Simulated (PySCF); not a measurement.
C$_{3}$H$_{8}$O$_{2}$, SMILES `C=O.CCO`.

PySCF calculation, PBE/def2-SVPD, gas phase; geometry: GFN2-xTB.

Input script:

```python
import numpy as np
from pyscf import gto, scf, dft
from pyscf.scf import atom_ks, atom_hf
from scipy.linalg import block_diag
from pyscf.dispersion import dftd3

def solve(mol, dm0=None, hcore=None):
    mf = (dft.UKS if mol.spin else dft.RKS)(mol, xc='pbe')
    mf.grids.level = 3
    mf = mf.density_fit(auxbasis='def2-universal-jkfit')
    mf.conv_tol, mf.max_cycle = 1e-8, 80
    if hcore is not None:
        mf.get_hcore = lambda *args: hcore
    mf.kernel(dm0)
    if not mf.converged:
        mf = mf.newton().run(mf.mo_coeff, mf.mo_occ, max_cycle=30)
    assert mf.converged, 'SCF not converged'
    return mf

mol = gto.M(atom='''
C     -1.78657     0.26311    -0.32960
O     -1.83680    -0.80633     0.20956
H     -1.44231     0.39024    -1.36767
H     -2.16163     1.18542     0.13900
C      1.53238    -1.03316     0.02077
C      1.43097     0.45575    -0.28016
O      0.32542     1.07143     0.35495
H      2.33847    -1.47422    -0.55877
H      0.59964    -1.53172    -0.22936
H      1.73634    -1.19436     1.07827
H      1.28346     0.62376    -1.34946
H      2.35614     0.96648     0.02463
H      0.32027     0.79938     1.28124
''', basis='def2-svpd', charge=0, spin=0, verbose=4)
mol_a = gto.M(atom='''
C     -1.78657     0.26311    -0.32960
O     -1.83680    -0.80633     0.20956
H     -1.44231     0.39024    -1.36767
H     -2.16163     1.18542     0.13900
ghost-C      1.53238    -1.03316     0.02077
ghost-C      1.43097     0.45575    -0.28016
ghost-O      0.32542     1.07143     0.35495
ghost-H      2.33847    -1.47422    -0.55877
ghost-H      0.59964    -1.53172    -0.22936
ghost-H      1.73634    -1.19436     1.07827
ghost-H      1.28346     0.62376    -1.34946
ghost-H      2.35614     0.96648     0.02463
ghost-H      0.32027     0.79938     1.28124
''', basis='def2-svpd', charge=0, spin=0, verbose=4)
mol_b = gto.M(atom='''
ghost-C     -1.78657     0.26311    -0.32960
ghost-O     -1.83680    -0.80633     0.20956
ghost-H     -1.44231     0.39024    -1.36767
ghost-H     -2.16163     1.18542     0.13900
C      1.53238    -1.03316     0.02077
C      1.43097     0.45575    -0.28016
O      0.32542     1.07143     0.35495
H      2.33847    -1.47422    -0.55877
H      0.59964    -1.53172    -0.22936
H      1.73634    -1.19436     1.07827
H      1.28346     0.62376    -1.34946
H      2.35614     0.96648     0.02463
H      0.32027     0.79938     1.28124
''', basis='def2-svpd', charge=0, spin=0, verbose=4)
ab, a, b = solve(mol), solve(mol_a), solve(mol_b)
e_int = ab.e_tot - a.e_tot - b.e_tot
print('counterpoise-corrected interaction energy / kcal/mol', e_int * 627.5095)
def disp(atoms, charge):
    m = gto.M(atom=atoms, charge=charge, basis='sto-3g', spin=None, unit='Bohr', verbose=0)
    return dftd3.DFTD3Dispersion(m, xc='pbe', version='d3bj').get_dispersion()['energy']
e_disp = disp(mol._atom, mol.charge) - disp(mol._atom[:4], mol_a.charge) - disp(mol._atom[4:], mol_b.charge)
print('D3(BJ) part / kcal/mol', e_disp * 627.5095)
# spherically averaged free atoms, for the promolecule
atm = atom_ks.get_atm_nrks(mol, xc='pbe')
pro = block_diag(*[(atm[a[0]][2] * atm[a[0]][3]) @ atm[a[0]][2].T for a in mol._atom])
np.savez('result.npz', e_int=e_int, e_disp=e_disp, dm_a=a.make_rdm1(), dm_b=b.make_rdm1(), c=ab.mo_coeff, occ=ab.mo_occ, eps=ab.mo_energy, pro=pro, d=[f.dip_moment(verbose=0) for f in (ab, a, b)])
```

Launched as:

```sh
OMP_NUM_THREADS=1 python input.py
```

The run took 68 s on 1 thread of Arm Neoverse V2, with other jobs on the host, peak memory 0.6 GiB.

Partitions, critical points and surface values were worked out afterwards from this run's density.

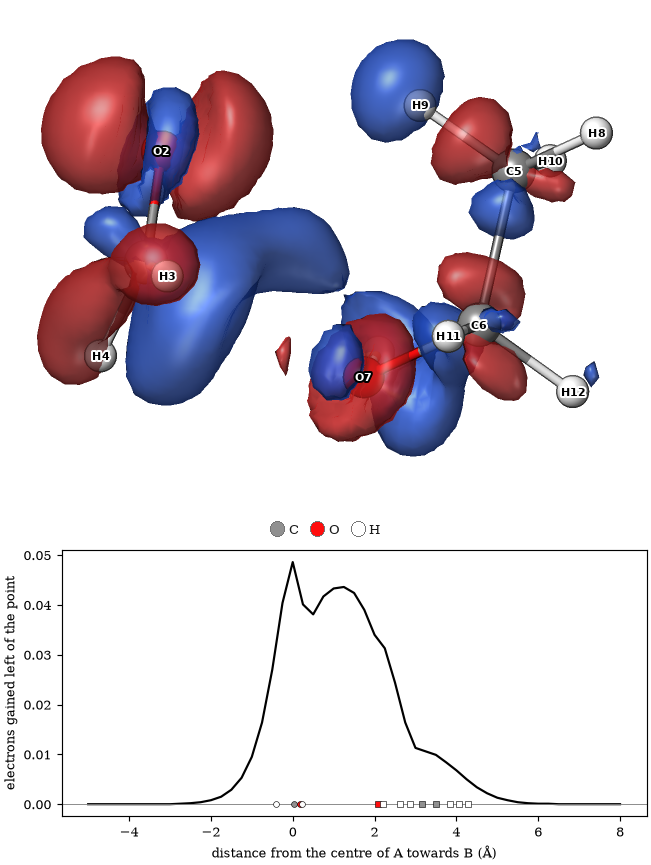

Density of the complex less the densities of the two fragments at the same geometry, ±0.006 e/Å³ (red: gain, blue: loss). Fragment A: H2CO (atoms 1–4); fragment B: H6C2O. Below: the charge-displacement curve along the line of centres (A on the left).

Question: How is the density rearranged on binding?

Answer: Hirshfeld charges show 0.043 e passing from B to A. By Hirshfeld charges, electrons gather most on O2 (−0.048 e) and leave C1 most (+0.014 e); 0.14 e is displaced in all, which induces a dipole of 0.81 D.

Question: What is the interaction energy, and which contacts carry it?

Answer: The counterpoise-corrected interaction energy of the frozen fragments is −0.8 kcal/mol without dispersion correction and −2.5 kcal/mol with D3(BJ). The pair geometry is semi-empirical, not a minimum at this level. Contacts: C1···O7, 2.36 Å, ρ = 0.030 a.u.; O2···H9, weak C–H hydrogen bond, 2.58 Å, ρ = 0.008 a.u. The pose is a local one from a semi-empirical search, not shown to be the most stable.
